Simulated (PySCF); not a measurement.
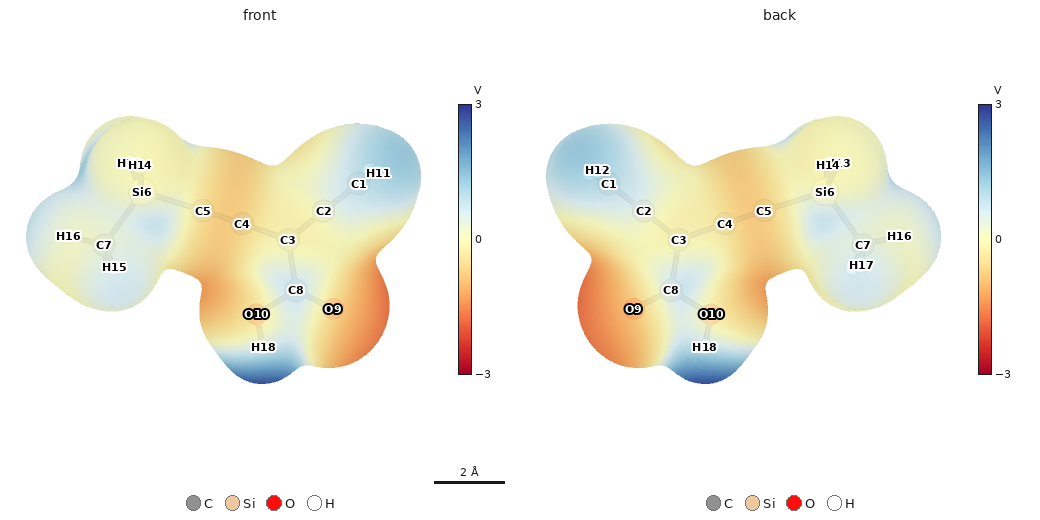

*C7H8O2Si (SMILES C=C=C(C#C[SiH2]C)C(=O)O). The molecular electrostatic potential painted on the density surface at 0.002 e/bohr³, seen from the front and from behind; the colour scale runs from red (negative) to blue (positive).*

Geometry: GFN2-xTB.

These are results of PBE0/pcSseg-1, SCF density, gas phase, non-relativistic in PySCF 2.14.0, not measurements.

```yaml
atoms:
  - { symbol: C, position_ang: [-3.8249, 0.7208, 1.1782] }
  - { symbol: C, position_ang: [-2.7785, 0.4076, 0.4977] }
  - { symbol: C, position_ang: [-1.7147, 0.0836, -0.2084] }
  - { symbol: C, position_ang: [-0.4088, 0.1143, 0.3416] }
  - { symbol: C, position_ang: [0.7121, 0.1352, 0.7923] }
  - { symbol: Si, position_ang: [2.4378, 0.1610, 1.4548] }
  - { symbol: C, position_ang: [3.6181, -0.3647, 0.0654] }
  - { symbol: C, position_ang: [-1.8672, -0.3324, -1.6252] }
  - { symbol: O, position_ang: [-2.9120, -0.3857, -2.2225] }
  - { symbol: O, position_ang: [-0.6936, -0.6535, -2.1871] }
  - { symbol: H, position_ang: [-4.1990, 1.7319, 1.2118] }
  - { symbol: H, position_ang: [-4.3786, -0.0132, 1.7421] }
  - { symbol: H, position_ang: [2.5139, -0.7827, 2.5780] }
  - { symbol: H, position_ang: [2.7313, 1.5301, 1.8995] }
  - { symbol: H, position_ang: [3.5467, 0.3040, -0.7879] }
  - { symbol: H, position_ang: [4.6505, -0.3597, 0.4046] }
  - { symbol: H, position_ang: [3.3896, -1.3673, -0.2854] }
  - { symbol: H, position_ang: [-0.8314, -0.9231, -3.1079] }
```

### Which sites attract a positive test charge, and which a negative one?

A positive charge is drawn to the negative regions and a negative charge to the positive ones. The most negative region (about −1.7 V) lies over O9, the most positive (about +2.6 V) over H18. O9 is a likely acceptor of a hydrogen bond.

Cost: the PBE0/pcSseg-1 NMR shielding run behind this (18 atoms in its input) took 1.7 min of wall time on one thread of Arm Neoverse N1, with a peak memory of 0.96 GiB. The host was shared, so the time is rough.
